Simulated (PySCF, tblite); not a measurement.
# C6H8BrFO: geometry, infrared bands and NMR shifts

What infrared bands and NMR shifts should C6H8BrFO (`FC[C@@H](Br)COC1=CC1`) show?

Programs: tblite 0.8.0 and PySCF 2.14.0, with density-fitted response routines of our own. Each step states its level of theory. These are calculated values for one molecule in the gas phase, unless marked as measured. Atoms count from 0, in the outputs and in this text.

### 1 The molecule as given

17 atoms, charge 0, multiplicity 1; geometry from: force field or distance geometry start.

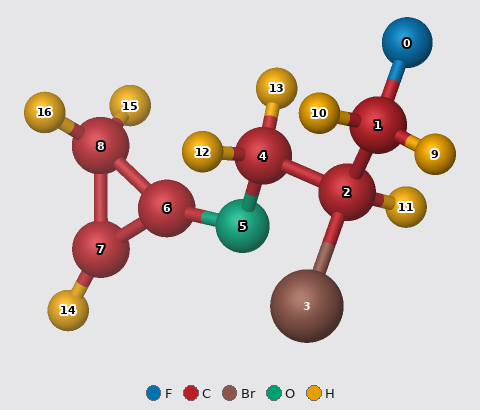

The starting geometry (fluorine blue, carbon red, bromine brown, oxygen teal, hydrogen amber), atoms numbered; sticks join atoms by distance.

### 2 Optimising the geometry with GFN2-xTB

The job: settings as JSON, then the geometry in Å.

```
{"job": {"kind": "relax", "xc": "GFN2-xTB", "basis": "xTB"}, "charge": 0, "multiplicity": 1}
F     -2.845900    -1.684800     0.538100
C     -2.906200    -0.327300     0.225800
C     -1.714400     0.065200    -0.627400
Br    -1.858100     1.978300    -1.022800
C     -0.406800    -0.112200     0.134100
O      0.606000     0.295700    -0.791500
C      1.923900     0.223800    -0.321500
C      3.156400     0.739400    -0.472300
C      2.996600    -0.329800     0.564500
H     -3.861100    -0.113800    -0.294900
H     -2.903200     0.298000     1.150300
H     -1.720900    -0.528800    -1.579900
H     -0.371100     0.606200     0.994800
H     -0.259500    -1.150700     0.475600
H      3.838300     1.420600    -0.961100
H      3.290700    -1.364600     0.351400
H      3.028300    -0.003100     1.626900
```

Started as:

```
> OMP_NUM_THREADS=1 python probes_run.py task.json out
```

One launch serves the whole session: the jobs run in the order shown.

Output:

```text
step      E/eV     max force
  0    -807.98397    2.444
  1    -808.19375    1.265
  2    -808.25655    1.838
  3    -808.29822    0.466
  4    -808.31349    0.415
  5    -808.32771    0.284
  6    -808.33341    0.200
  7    -808.34109    0.217
  8    -808.34644    0.233
  9    -808.35095    0.189
 10    -808.35452    0.137
 11    -808.35765    0.107
 12    -808.35993    0.107
 13    -808.36171    0.130
 14    -808.36334    0.143
 15    -808.36488    0.128
 16    -808.36636    0.084
 17    -808.36791    0.106
 18    -808.36961    0.137
 19    -808.37139    0.133
 20    -808.37318    0.111
 21    -808.37516    0.125
 22    -808.37785    0.150
 23    -808.38146    0.190
 24    -808.38483    0.163
 25    -808.38684    0.105
 26    -808.38791    0.074
 27    -808.38863    0.065
 28    -808.38938    0.081
 29    -808.39014    0.070
 30    -808.39095    0.071
 31    -808.39198    0.098
 32    -808.39345    0.119
 33    -808.39515    0.104
 34    -808.39641    0.086
 35    -808.39706    0.062
 36    -808.39747    0.058
 37    -808.39794    0.053
 38    -808.39843    0.056
 39    -808.39885    0.052
 40    -808.39923    0.052
 41    -808.39969    0.053
 42    -808.40022    0.054
 43    -808.40069    0.054
 44    -808.40099    0.044
 45    -808.40116    0.037
 46    -808.40134    0.029
 47    -808.40154    0.035
 48    -808.40172    0.036
 49    -808.40188    0.033
 50    -808.40207    0.038
 51    -808.40234    0.044
 52    -808.40271    0.047
 53    -808.40318    0.052
 54    -808.40377    0.059
 55    -808.40454    0.070
 56    -808.40541    0.081
 57    -808.40614    0.063
 58    -808.40656    0.047
 59    -808.40681    0.035
 60    -808.40704    0.038
 61    -808.40731    0.051
 62    -808.40762    0.048
 63    -808.40789    0.044
 64    -808.40810    0.042
 65    -808.40825    0.036
 66    -808.40839    0.027
 67    -808.40850    0.019
 68    -808.40861    0.026
 69    -808.40870    0.022
 70    -808.40880    0.026
 71    -808.40892    0.026
 72    -808.40907    0.036
 73    -808.40923    0.036
 74    -808.40937    0.027
 75    -808.40947    0.024
 76    -808.40958    0.027
 77    -808.40973    0.040
 78    -808.40994    0.045
 79    -808.41018    0.036
 80    -808.41041    0.035
 81    -808.41062    0.029
 82    -808.41084    0.039
 83    -808.41106    0.040
 84    -808.41123    0.026
 85    -808.41135    0.029
 86    -808.41145    0.026
 87    -808.41156    0.033
 88    -808.41166    0.029
 89    -808.41173    0.014
 90    -808.41175    0.011
 91    -808.41177    0.008
```

The steps of the relaxation: (not every step is listed)

| step | energy from step 0 (eV) | largest force (eV/Å) |
| --- | --- | --- |
| 0 | 0.0000 | 2.4442 |
| 1 | -0.2098 | 1.2650 |
| 2 | -0.2726 | 1.8382 |
| 3 | -0.3143 | 0.4658 |
| 4 | -0.3295 | 0.4146 |
| 5 | -0.3437 | 0.2838 |
| 6 | -0.3494 | 0.2000 |
| 7 | -0.3571 | 0.2166 |
| 8 | -0.3625 | 0.2335 |
| 15 | -0.3809 | 0.1281 |
| 22 | -0.3939 | 0.1502 |
| 29 | -0.4062 | 0.0701 |
| 36 | -0.4135 | 0.0576 |
| 43 | -0.4167 | 0.0540 |
| 50 | -0.4181 | 0.0383 |
| 57 | -0.4222 | 0.0629 |
| 64 | -0.4241 | 0.0425 |
| 71 | -0.4249 | 0.0263 |
| 78 | -0.4260 | 0.0450 |
| 85 | -0.4274 | 0.0290 |
| 86 | -0.4275 | 0.0258 |
| 87 | -0.4276 | 0.0334 |
| 88 | -0.4277 | 0.0291 |
| 89 | -0.4278 | 0.0136 |
| 90 | -0.4278 | 0.0113 |
| 91 | -0.4278 | 0.0077 |

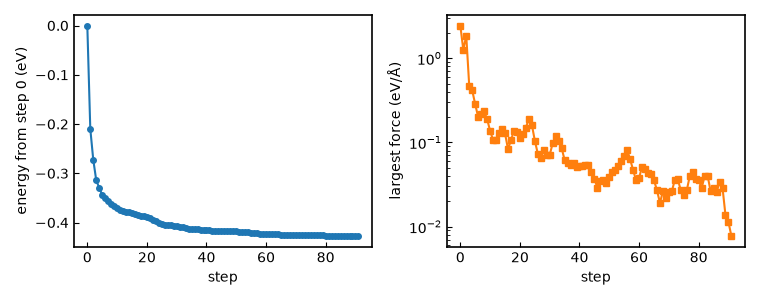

Energy and force, step by step.

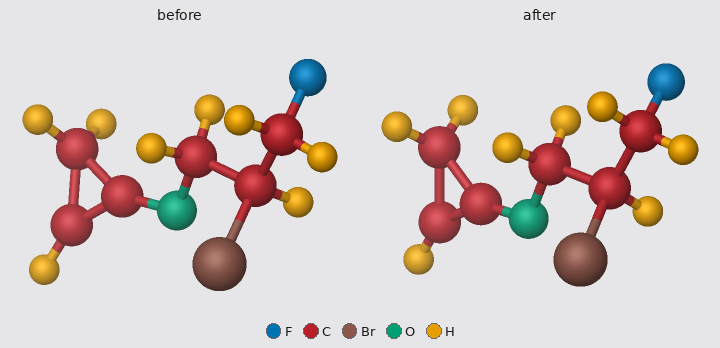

The geometry before (left) and after (right).

Distances of close pairs at the start and the end, largest changes first:

| bond | before (Å) | after (Å) | change (Å) |
| --- | --- | --- | --- |
| O5–C6 | 1.401 | 1.329 | -0.072 |
| C6–C7 | 1.344 | 1.298 | -0.046 |
| C2–H11 | 1.123 | 1.092 | -0.030 |
| C8–H16 | 1.112 | 1.086 | -0.026 |
| F0–C1 | 1.394 | 1.370 | -0.024 |
| C4–H12 | 1.122 | 1.099 | -0.022 |
| C7–H14 | 1.081 | 1.059 | -0.022 |
| C1–H10 | 1.116 | 1.095 | -0.021 |

The end geometry stands in the next job.

### 3 Harmonic vibrations with GFN2-xTB

The job: settings as JSON, then the geometry in Å.

```
{"job": {"kind": "ir", "xc": "GFN2-xTB", "basis": "xTB"}, "charge": 0, "multiplicity": 1}
F     -2.594263    -1.780007     0.367249
C     -2.809948    -0.434105     0.231071
C     -1.686005     0.179335    -0.589646
Br    -2.114810     2.063640    -0.863188
C     -0.334514     0.046607     0.092215
O      0.652508     0.529895    -0.800878
C      1.910174     0.354736    -0.409683
C      3.186164     0.505811    -0.595064
C      2.770037    -0.247725     0.651179
H     -3.777720    -0.308073    -0.264673
H     -2.846353    -0.008303     1.239669
H     -1.641111    -0.269318    -1.584574
H     -0.317349     0.622387     1.028473
H     -0.156194    -1.011866     0.328564
H      4.006148     0.863530    -1.161292
H      2.898895    -1.325662     0.697450
H      2.847343     0.231146     1.623216
```

Output:

```text
mode    cm-1     km/mol
  1     -11.4      0.07
  2      40.0      0.52
  3      83.4      3.24
  4     109.5     10.09
  5     131.5      2.27
  6     157.4      6.79
  7     202.7      2.04
  8     298.5     11.84
  9     348.8      0.71
 10     381.8      7.12
 11     424.1     16.57
 12     520.3      8.89
 13     589.4     27.45
 14     646.7      6.02
 15     752.4     17.95
 16     900.2      1.84
 17     935.1      0.84
 18     978.0      6.58
 19     998.7      0.28
 20    1029.3     36.39
 21    1040.0     35.32
 22    1052.9      5.19
 23    1057.2      9.54
 24    1083.2     28.62
 25    1113.9     11.84
 26    1120.4    220.18
 27    1177.0      4.72
 28    1188.9      1.56
 29    1228.6     46.67
 30    1240.2     19.78
 31    1272.1     19.84
 32    1323.1      0.52
 33    1344.2      6.86
 34    1445.4      1.44
 35    1463.3     10.90
 36    1496.5     12.16
 37    1920.8    270.04
 38    2893.2     24.45
 39    2914.8     18.12
 40    2950.1     10.53
 41    2961.0     22.19
 42    2974.1      5.77
 43    2976.5     71.67
 44    3000.9     60.46
 45    3267.9      2.58
```

Which atoms move in the most intense modes:

| cm⁻¹ | km/mol | atoms |
| --- | --- | --- |
| 1029 | 36.4 | C1 18 %, C4 14 %, C2 11 % |
| 1040 | 35.3 | C1 31 %, F0 23 %, H16 11 %, H15 11 % |
| 1083 | 28.6 | C2 24 %, C1 22 %, C4 18 %, O5 10 % |
| 1120 | 220.2 | O5 32 %, C7 26 %, C8 19 % |
| 1229 | 46.7 | C8 31 %, C6 31 %, C7 16 % |
| 1921 | 270.0 | C6 62 %, C7 28 % |
| 2976 | 71.7 | H15 50 %, H16 39 % |
| 3001 | 60.5 | H16 54 %, H15 42 % |

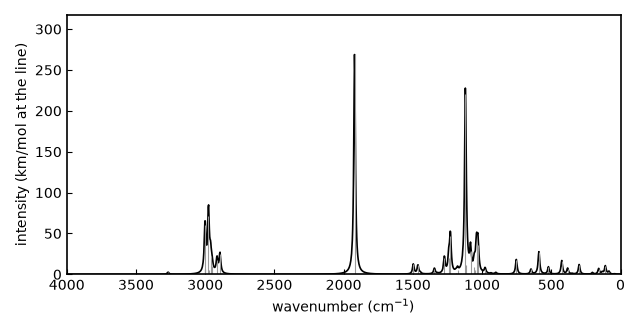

The infrared spectrum from these modes, unscaled. Lines are broadened to a width of 14 cm⁻¹ (Lorentzian).

### 4 Shielding tensors: PBE0/pcSseg-1

Same as in step 3 but for these lines:

```diff
@@ -1,2 +1,2 @@
-{"job": {"kind": "ir", "xc": "GFN2-xTB", "basis": "xTB"}, "charge": 0, "multiplicity": 1}
+{"job": {"kind": "nmr", "xc": "PBE0", "basis": "pcSseg-1"}, "charge": 0, "multiplicity": 1}
 F     -2.594263    -1.780007     0.367249
```

Method: GIAO PBE0/pcSseg-1 NMR shielding, non-relativistic, gas phase.

Output:

```text
coarse grid: 68672 points
cycle   1  E = -2981.4074605958  dE =  1.937e-01  |g| = 9.238e-01  |ddm| = 3.769e+00
cycle   2  E = -2981.3597515666  dE =  4.771e-02  |g| = 9.157e-01  |ddm| = 1.151e+00
cycle   3  E = -2981.4818553472  dE = -1.221e-01  |g| = 2.323e-01  |ddm| = 8.002e-01
cycle   4  E = -2981.4902911640  dE = -8.436e-03  |g| = 4.742e-02  |ddm| = 1.619e-01
cycle   5  E = -2981.4906119921  dE = -3.208e-04  |g| = 1.047e-02  |ddm| = 4.485e-02
cycle   6  E = -2981.4906375472  dE = -2.556e-05  |g| = 3.173e-03  |ddm| = 1.260e-02
cycle   7  E = -2981.4906397600  dE = -2.213e-06  |g| = 1.042e-03  |ddm| = 3.609e-03
final grid: 146112 points
cycle   8  E = -2981.4906368285  dE =  4.349e-07  |g| = 1.766e-03  |ddm| = 2.864e-03
cycle   9  E = -2981.4906350291  dE =  1.799e-06  |g| = 3.280e-03  |ddm| = 4.142e-03
cycle  10  E = -2981.4906375537  dE = -2.525e-06  |g| = 2.854e-04  |ddm| = 2.757e-03
cycle  11  E = -2981.4906375706  dE = -1.698e-08  |g| = 2.828e-05  |ddm| = 2.494e-04
cycle  12  E = -2981.4906375708  dE = -1.946e-10  |g| = 6.846e-06  |ddm| = 3.615e-05
converged SCF energy = -2981.4906375708

GIAO shielding tensors (ppm)
atom      isotropic    diamagn.    paramagn.     s11        s22        s33       span
  0 F      403.292     474.592     -71.300    363.189    391.656    455.030     91.841
  1 C      101.416     238.669    -137.252     62.732     81.033    160.483     97.751
  2 C      127.662     245.144    -117.482     99.148    131.670    152.169     53.022
  3 Br    2240.430    3121.623    -881.193   1716.726   1999.880   3004.685   1287.959
  4 C      108.687     246.079    -137.392     79.774    103.454    142.832     63.057
  5 O      229.161     395.307    -166.146    124.793    267.640    295.050    170.257
  6 C       43.074     244.249    -201.174    -89.000     98.234    119.989    208.988
  7 C      117.521     260.497    -142.976     26.473    151.525    174.564    148.091
  8 C      172.087     252.616     -80.529    140.289    151.027    224.945     84.656
  9 H       26.709      26.619       0.090     20.886     29.089     30.152      9.266
 10 H       27.138      27.514      -0.376     22.519     28.982     29.914      7.395
 11 H       27.292      29.506      -2.213     23.082     25.603     33.192     10.109
 12 H       27.618      30.922      -3.304     23.447     28.683     30.724      7.277
 13 H       26.778      31.626      -4.847     20.889     29.327     30.119      9.230
 14 H       26.723      32.931      -6.209     23.226     24.896     32.045      8.819
 15 H       30.000      30.725      -0.725     25.361     26.784     37.856     12.495
 16 H       29.968      30.682      -0.714     25.270     27.039     37.595     12.325
```

Wall time 84 s (1 thread of Arm Neoverse V1, shared host); peak memory 1 GiB.

The references, computed at this level on geometries of the same kind, shield at (ppm): 1H TMS 31.72, 13C TMS 186.9, 19F CFCl3 170.9, 17O H2O 336.1, 79Br HBr 2622. Their shielding less the atom's gives the shift. The references are single molecules in the gas phase, so shifts against H2O, NH3, PH3, H3PO4 or CFCl3 are not on the usual liquid scales and can be off by tens of ppm.

| atoms | environment | σ (ppm) | δ (ppm) | δ scaled to CDCl3 |
| --- | --- | --- | --- | --- |
| C6 | alkene carbon bearing oxygen | 43.1 | 143.9 | 138.5 |
| C1 | sp3 CH2 bonded to F | 101.4 | 85.5 | 81.5 |
| C4 | sp3 CH2 bonded to O | 108.7 | 78.2 | 74.4 |
| C7 | β carbon of an enol-ether or enamine type C=C | 117.5 | 69.4 | 65.8 |
| C2 | sp3 CH bonded to Br | 127.7 | 59.3 | 41.1 |
| C8 | three-membered-ring carbon | 172.1 | 14.8 | 12.6 |
| H9 | hydrogen on an sp3 CH2 bonded to F | 26.71 | 5.01 | 4.83 |
| H14 | hydrogen on a β carbon of an enol-ether or enamine type C=C | 26.72 | 4.99 | 4.81 |
| H13 | hydrogen on an sp3 CH2 bonded to O | 26.78 | 4.94 | 4.76 |
| H10 | hydrogen on an sp3 CH2 bonded to F | 27.14 | 4.58 | 4.42 |
| H11 | hydrogen on an sp3 CH bonded to Br | 27.29 | 4.42 | 4.28 |
| H12 | hydrogen on an sp3 CH2 bonded to O | 27.62 | 4.10 | 3.97 |
| H16 | hydrogen on a three-membered-ring carbon | 29.97 | 1.75 | 1.75 |
| H15 | hydrogen on a three-membered-ring carbon | 30.00 | 1.72 | 1.72 |
| F0 | fluorine on an sp3 carbon | 403.3 | -232.3 | – |
| Br3 | bromine bonded to C | 2240 | 382 | – |
| O5 | ether oxygen | 229.2 | 106.9 | – |

The scaled column applies a straight-line fit of computed shieldings to shifts measured in CDCl3, with any fitted terms for Cl, Br or S neighbours, and one for carbons that bear F (root-mean-square error 0.16 ppm for H, 1.9 ppm for C).

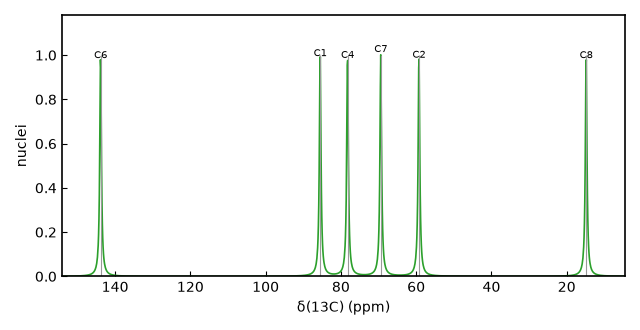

13C lines at the computed shifts, without couplings. Lines are broadened to a width of 0.52 ppm (Lorentzian).

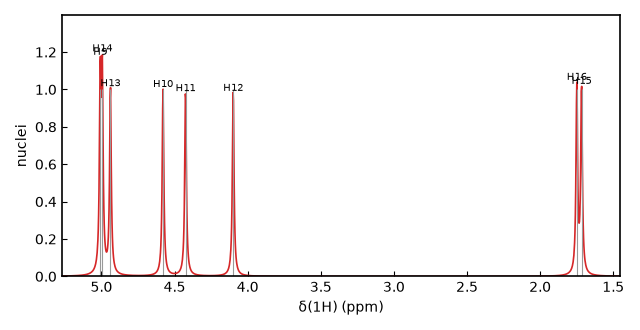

1H lines at the computed shifts, without couplings. Lines are broadened to a width of 0.01 ppm (Lorentzian).

The run also stored atomic charges by several schemes (e):

| atoms | Mulliken | IAO | Hirshfeld | ESP fit |
| --- | --- | --- | --- | --- |
| F0 | -0.33 | -0.32 | -0.11 | -0.19 |
| C1 | 0.25 | 0.04 | 0.02 | 0.04 |
| C2 | -0.36 | -0.15 | -0.01 | -0.52 |
| Br3 | -0.11 | -0.06 | -0.03 | -0.05 |
| C4 | 0.17 | -0.05 | 0.00 | 0.48 |
| O5 | -0.44 | -0.30 | -0.09 | -0.38 |
| C6 | 0.21 | 0.20 | 0.07 | 0.22 |
| C7 | -0.18 | -0.24 | -0.09 | -0.24 |
| C8 | -0.21 | -0.29 | -0.10 | -0.24 |

Hirshfeld charges:

F0 -0.11; C1 0.02; C2 -0.01; Br3 -0.03; C4 0.00; O5 -0.09; C6 0.07; C7 -0.09; C8 -0.10; H9 0.05; H10 0.04; H11 0.05; H12 0.04; H13 0.05; H14 0.07; H15 0.02; H16 0.02

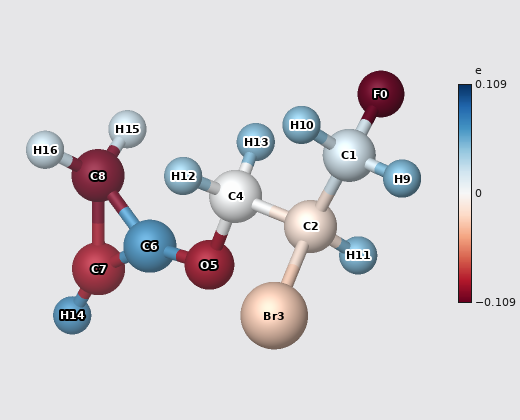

Hirshfeld charges, as colours on the atoms.

Mayer bond orders: F0–C1 0.89, C1–C2 0.97, C2–Br3 1.02, C2–C4 0.95, C4–O5 0.88, O5–C6 1.06, C6–C7 1.72, C7–C8 0.90, C8–C6 0.97.

Ring of atoms C6, C7, C8: NICS(0) -32.2, NICS(1) -5.5, NICS(1)zz -10.9 ppm (means of both faces).

In rings of three or four atoms NICS is ruled by the nearby σ bonds, so it says little on aromaticity.

### 5 Outcome

| quantity | value |
| --- | --- |
| strongest single infrared mode (GFN2-xTB) | 1921 cm⁻¹, 270 km/mol |
| zero-point energy (GFN2-xTB) | 78.7 kcal/mol |
| 13C shifts against TMS (PBE0/pcSseg-1) | 143.9, 85.5, 78.2, 69.4, 59.3, 14.8 ppm |
| 1H shifts against TMS (PBE0/pcSseg-1) | 5.01, 4.99, 4.94, 4.58, 4.42, 4.10, 1.75, 1.72 ppm |
| 19F shifts against CFCl3 (PBE0/pcSseg-1) | -232.3 ppm |
| 79Br shifts against HBr (PBE0/pcSseg-1) | 382 ppm |
| 17O shifts against H2O (PBE0/pcSseg-1) | 106.9 ppm |

Relaxing lowered the energy by 0.428 eV in 91 steps; the close pair that moved most is O5–C6, from 1.401 to 1.329 Å. The lowest mode is slightly imaginary (11i cm⁻¹), a soft motion within the noise of the Hessian, so the minimum is not strictly shown. The strongest single mode, at 1921 cm⁻¹, moves mainly C6. Unscaled tight-binding wavenumbers are off by several per cent, some by more. Its intensities can rank the bands wrongly. C2 stands next to heavy halogen, whose spin-orbit shielding this run leaves out, so the computed shift lies too far downfield, most of all for carbon beside Br or I. C6 (alkene carbon bearing oxygen) lies farthest downfield among carbon, at 143.9 ppm; an sp2 carbon further deshielded by the attached heteroatom. At PBE0/pcSseg-1: Shielding is most anisotropic at Br3 (span 1288 ppm, paramagnetic term -881 ppm). Spin-orbit coupling is left out, which matters for shieldings and couplings at and beside the heavy atoms.
